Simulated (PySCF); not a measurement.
# C₄H₁₁BO: runs on many settings, part 2 of 2

PySCF 2.14.0. Atoms count from 0. Earlier steps stand in the parts before.

## (6) J couplings: PBE0/IGLO-II

Job settings and geometry (Å):

```
{"job": {"kind": "j", "xc": "PBE0", "basis": "IGLO-II", "scf": {"guess": "huckel"}, "grid": 1}, "charge": 0, "multiplicity": 1}
C     -2.987319     0.139744    -0.214014
C     -1.755334    -0.491337     0.441171
B     -0.382412    -0.027441    -0.218908
O      0.601855     0.329618     0.597095
C      1.887493     0.729595     0.181090
C      2.900483    -0.379864     0.440868
H     -3.028642    -0.113516    -1.270973
H     -2.949605     1.223431    -0.126463
H     -3.903527    -0.209561     0.258964
H     -1.765786    -0.269742     1.509248
H     -1.840187    -1.577941     0.349507
H     -0.251101     0.003071    -1.396994
H      1.880161     0.989421    -0.885647
H      2.149771     1.622197     0.760665
H      2.643940    -1.259951    -0.144021
H      2.896778    -0.649391     1.493860
H      3.896435    -0.046305     0.163025
```

Method: PBE0/IGLO-II indirect spin-spin coupling, non-relativistic, gas phase.

Log:

```text
final grid: 58272 points
cycle   1  E = -256.2139378378  dE = -3.651e-01  |g| = 3.596e+00  |ddm| = 3.845e+00
cycle   2  E = -254.2769460455  dE =  1.937e+00  |g| = 4.572e+00  |ddm| = 5.264e+00
cycle   3  E = -258.8755478463  dE = -4.599e+00  |g| = 4.195e-01  |ddm| = 4.241e+00
cycle   4  E = -258.8930467495  dE = -1.750e-02  |g| = 3.053e-01  |ddm| = 5.534e-01
cycle   5  E = -258.9154110273  dE = -2.236e-02  |g| = 5.015e-02  |ddm| = 2.535e-01
cycle   6  E = -258.9159406025  dE = -5.296e-04  |g| = 1.917e-02  |ddm| = 4.403e-02
cycle   7  E = -258.9160165929  dE = -7.599e-05  |g| = 3.666e-03  |ddm| = 1.420e-02
cycle   8  E = -258.9160194026  dE = -2.810e-06  |g| = 1.491e-03  |ddm| = 3.676e-03
cycle   9  E = -258.9160198273  dE = -4.247e-07  |g| = 2.482e-04  |ddm| = 1.127e-03
cycle  10  E = -258.9160198418  dE = -1.450e-08  |g| = 4.111e-05  |ddm| = 2.768e-04
cycle  11  E = -258.9160198422  dE = -3.521e-10  |g| = 2.016e-05  |ddm| = 4.161e-05
converged SCF energy = -258.9160198422

Indirect spin-spin couplings (Hz)
  i      j    bonds     total        FC       PSO       DSO        SD
  0 C    1 C    1     28.238    27.956     0.125     0.157         -
  0 C    2 B    2     -0.183    -0.062    -0.104     0.026    -0.043
  0 C    3 O    3     -2.340    -2.309    -0.052     0.020         -
  0 C    6 H    1    115.674   114.064     0.996     0.614         -
  0 C    7 H    1    115.925   114.283     1.025     0.617         -
  0 C    8 H    1    119.140   117.556     0.990     0.594         -
  0 C    9 H    2     -4.051    -4.105     0.268    -0.214         -
  0 C   10 H    2     -6.858    -6.913     0.265    -0.211         -
  0 C   11 H    3      1.690     1.675     0.006     0.009         -
  0 C   13 H    5      0.270     0.284     0.143    -0.157         -
  1 C    2 B    1     59.916    60.874    -1.597     0.259     0.381
  1 C    3 O    2    -12.197   -12.631     0.447    -0.013         -
  1 C    4 C    3      5.318     5.374     0.012    -0.068         -
  1 C    5 C    4     -0.298    -0.291     0.026    -0.032         -
  1 C    6 H    2     -4.132    -4.226     0.308    -0.215         -
  1 C    7 H    2     -3.276    -3.347     0.277    -0.206         -
  1 C    8 H    2     -4.499    -4.533     0.279    -0.245         -
  1 C    9 H    1    113.134   111.274     1.048     0.812         -
  1 C   10 H    1    105.728   103.603     1.329     0.796         -
  1 C   11 H    2     12.817    13.040    -0.135    -0.088         -
  1 C   12 H    4     -0.337    -0.314     0.174    -0.197         -
  1 C   13 H    4     -0.338    -0.303     0.205    -0.239         -
  1 C   16 H    5      0.222     0.238     0.200    -0.217         -
  2 B    3 O    1     -7.265   -13.741     6.941    -0.125    -0.340
  2 B    4 C    2     -1.254    -0.957    -0.199    -0.112     0.014
  2 B    5 C    3      0.477     0.480     0.058    -0.072     0.011
  2 B    6 H    3      2.773     2.925    -0.271     0.131    -0.011
  2 B    7 H    3      2.196     2.179    -0.120     0.131     0.006
  2 B    8 H    3     11.236    11.220     0.444    -0.450     0.023
  2 B    9 H    2     -7.525    -7.290    -0.166    -0.122     0.053
  2 B   10 H    2     -5.592    -5.734    -0.020    -0.029     0.191
  2 B   11 H    1    120.754   120.759    -1.607     1.116     0.485
  2 B   12 H    3      4.257     4.558    -0.322     0.058    -0.038
  2 B   13 H    3      4.493     4.604     0.586    -0.705     0.007
  2 B   15 H    4     -0.197    -0.158     0.316    -0.362     0.007
  3 O    4 C    1     20.861    21.710    -0.725    -0.125         -
  3 O    5 C    2     -3.111    -3.333     0.224    -0.001         -
  3 O    6 H    4      0.283     0.219    -0.042     0.107         -
  3 O    8 H    4     -1.268    -1.287    -0.114     0.133         -
  3 O    9 H    3     -3.346    -3.510     0.273    -0.109         -
  3 O   10 H    3     -1.874    -1.996     0.027     0.094         -
  3 O   11 H    2      1.080    -0.077     1.020     0.137         -
  3 O   12 H    2     -0.729    -0.419    -0.440     0.130         -
  3 O   13 H    2     -7.061    -6.698    -0.430     0.067         -
  3 O   14 H    3     -1.553    -1.440    -0.114     0.001         -
  3 O   15 H    3     -1.562    -1.477    -0.051    -0.034         -
  3 O   16 H    3     -8.790    -8.932    -0.111     0.253         -
  4 C    5 C    1     34.412    34.819    -0.598     0.191         -
  4 C    8 H    5      0.376     0.389     0.217    -0.230         -
  4 C    9 H    4     -0.457    -0.433     0.229    -0.254         -
  4 C   10 H    4     -0.307    -0.277     0.233    -0.263         -
  4 C   11 H    3      7.864     7.932    -0.077     0.010         -
  4 C   12 H    1    129.102   128.306    -0.184     0.980         -
  4 C   13 H    1    135.235   134.452    -0.167     0.950         -
  4 C   14 H    2     -6.819    -6.704     0.019    -0.133         -
  4 C   15 H    2     -6.898    -6.803     0.049    -0.144         -
  4 C   16 H    2     -0.249    -0.265     0.151    -0.135         -
  5 C   10 H    5      0.419     0.425     0.076    -0.082         -
  5 C   11 H    4     -0.223    -0.192     0.078    -0.110         -
  5 C   12 H    2     -2.309    -2.178     0.070    -0.200         -
  5 C   13 H    2     -2.714    -2.601     0.103    -0.216         -
  5 C   14 H    1    118.523   116.933     0.918     0.672         -
  5 C   15 H    1    119.508   117.964     0.882     0.662         -
  5 C   16 H    1    115.559   113.913     1.017     0.629         -
  6 H    7 H    2    -13.462   -13.396     2.592    -2.658         -
  6 H    8 H    2    -13.399   -13.324     2.670    -2.746         -
  6 H    9 H    3     13.554    13.724     2.686    -2.856         -
  6 H   10 H    3      3.415     3.531     0.439    -0.555         -
  7 H    8 H    2    -13.171   -13.101     2.656    -2.726         -
  7 H    9 H    3      3.315     3.452     0.450    -0.587         -
  7 H   10 H    3     14.645    14.819     2.703    -2.878         -
  8 H    9 H    3      3.531     3.671     0.342    -0.482         -
  8 H   10 H    3      5.506     5.654     0.393    -0.541         -
  8 H   11 H    4     -0.475    -0.397     1.258    -1.336         -
  9 H   10 H    2    -15.673   -15.747     2.181    -2.107         -
  9 H   11 H    3      4.328     4.539     1.849    -2.060         -
 10 H   11 H    3     -0.472    -0.402     0.583    -0.653         -
 10 H   13 H    5      0.226     0.336     1.080    -1.190         -
 11 H   12 H    4     -0.305    -0.398    -1.510     1.603         -
 11 H   13 H    4     -0.708    -0.536     1.242    -1.413         -
 11 H   16 H    5     -0.182    -0.092     0.729    -0.819         -
 12 H   13 H    2    -10.531   -10.408     2.025    -2.149         -
 12 H   14 H    3      4.721     4.846     0.289    -0.414         -
 12 H   15 H    3     12.074    12.302     2.652    -2.881         -
 12 H   16 H    3      1.642     1.764     0.380    -0.502         -
 13 H   14 H    3     12.184    12.415     2.673    -2.905         -
 13 H   15 H    3      4.154     4.282     0.406    -0.534         -
 13 H   16 H    3      2.065     2.180     0.395    -0.510         -
 14 H   15 H    2    -12.817   -12.771     2.528    -2.575         -
 14 H   16 H    2    -13.891   -13.830     2.661    -2.721         -
 15 H   16 H    2    -14.114   -14.052     2.683    -2.746         -
```

It took 20 s on 1 thread of Arm Neoverse V2, shared host; peak memory 0.81 GiB.

Couplings of 1 Hz or more, nine at most for each number of bonds, with means over like pairs (isotopes 11B, 13C, 1H, 17O):

```csv
pair,bonds,J (Hz),Fermi contact (Hz),dihedral (°)
C4–H12,1,132.2,131.4,–
B2–H11,1,120.8,120.8,–
C5–H14,1,117.9,116.3,–
C0–H6,1,116.9,115.3,–
C1–H9,1,109.4,107.4,–
C1–B2,1,59.9,60.9,–
C4–C5,1,34.4,34.8,–
C0–C1,1,28.2,28.0,–
O3–C4,1,20.9,21.7,–
H9–H10,2,-15.7,-15.7,–
H14–H15,2,-13.6,-13.6,–
H6–H7,2,-13.3,-13.3,–
C1–H11,2,12.8,13.0,–
C1–O3,2,-12.2,-12.6,–
H12–H13,2,-10.5,-10.4,–
B2–H9,2,-6.6,-6.5,–
C0–H9,2,-5.5,-5.5,–
C4–H14,2,-4.7,-4.6,–
C4–H11,3,7.9,7.9,-2
H6–H9,3,7.3,7.5,–
H12–H14,3,6.1,6.3,–
B2–H6,3,5.4,5.4,–
C1–C4,3,5.3,5.4,178
B2–H12,3,4.4,4.6,–
O3–H14,3,-4.0,-3.9,–
O3–H9,3,-2.6,-2.8,–
C0–O3,3,-2.3,-2.3,134
```

The spin-dipole term was solved for some atoms only; pairs without it lack that part.

The response was solved for the nuclei of B, C, H alone, so couplings that need other nuclei can be missing.

Quadrupole couplings from the field gradients of the same density:

```
atom  isotope  eQq/h (MHz)     η
  O3      17O       -8.508  0.34
  B2      11B        4.134  0.34
```

Joined with the shifts from before (PBE0/pcSseg-1, unscaled), the couplings predict the line list below for 400 MHz. Couplings to quadrupolar nuclei are left out.

1H NMR δ 5.34 (br, 1H), 4.35 (q, J = 6.1 Hz, 2H), 1.30 (t, J = 6.1 Hz, 3H), 1.04 (t, J = 7.3 Hz, 3H), 0.81 (m, 2H). The letters are first-order; like nuclei with unlike couplings give more lines.

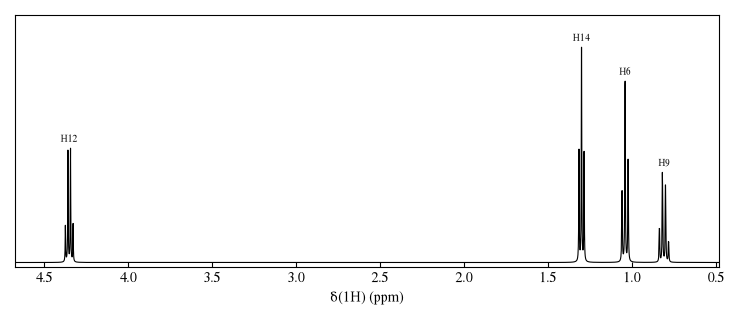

Simulated proton spectrum at 400 MHz, by exact diagonalisation of each spin system; lines 1.2 Hz wide, exchangeable protons uncoupled, protons on B, Al or Ga left out.

## (7) Side by side: NMR shifts

Shifts (ppm) of some atoms, chosen among heavy atoms and hydrogens apart, means over like atoms, with basis size and wall time:

| run | C4 | C5 | C1 | C0 | H11 | H9 | O3 | functions | time |
| --- | --- | --- | --- | --- | --- | --- | --- | --- | --- |
| PBE0/pcSseg-1 | 72.2 | 21.6 | 18.9 | 10.3 | 5.34 | 0.81 | 221.9 | 157 | 13 s |
| HCTH407/def2-SVPD | 69.1 | 18.7 | 17.5 | 9.4 | 5.64 | 0.96 | 201.4 | 211 | 39 s |

## (8) Results

What follows sums up all 2 parts.

| quantity | value |
| --- | --- |
| 13C shifts against TMS (PBE0/pcSseg-1) | 72.2, 21.6, 18.9, 10.3 ppm |
| 1H shifts against TMS (PBE0/pcSseg-1, means over atoms taken as alike) | 5.34, 4.35, 1.30, 1.04, 0.81 ppm |
| 11B shifts against BF3·OEt2 (PBE0/pcSseg-1) | 48.8 ppm |
| 17O shifts against H2O (PBE0/pcSseg-1) | 221.9 ppm |
| lowest singlet (PBE0/def2-SVPD) | 6.32 eV (196 nm), f = 0.001 |
| brightest single state of those computed | state 4, 7.95 eV, f = 0.152 |
| lowest triplet | 5.79 eV |
| largest coupling of the table (PBE0/IGLO-II) | 1J(C,H) C4–H12, 132.2 Hz |
| range of the shift of O3 | 201.4 to 221.9 ppm |
| property runs in this session | 5, of which 1 failed and 0 gave unsound results |

What this shows: Single values in the summary come from the first run of each kind that ended normally (PBE0/pcSseg-1; PBE0/def2-SVPD; PBE0/IGLO-II), which need not be the best level. C4 (sp3 CH2 bonded to O) lies farthest downfield among carbon, at 72.2 ppm; deshielded by the electronegative neighbour. At PBE0/pcSseg-1: Shielding is most anisotropic at O3 (span 394 ppm, paramagnetic term -284 ppm). The lowest singlet, at 6.32 eV, is HOMO→LUMO 0.97 and is weak; of the 6 states computed, the strongest absorption comes from state 4 at 7.95 eV (the last state computed is bright too, and its partners may lie past the list). The lowest triplet lies 0.53 eV below the lowest singlet (triplets in Tamm-Dancoff, singlets in full TDDFT). Of the pairs tabulated at PBE0/IGLO-II, C4–H12 (mean over like pairs) couples most strongly (132.2 Hz; Fermi contact 131.4 Hz). Couplings across rotatable bonds belong to this one conformer; where others are populated, the observed values are averages. Among the atoms with a shift in every run: In ppm, O3 moves most: its shift spreads over 20.5 ppm, from 201.4 (HCTH407/def2-SVPD) to 221.9 (PBE0/pcSseg-1).
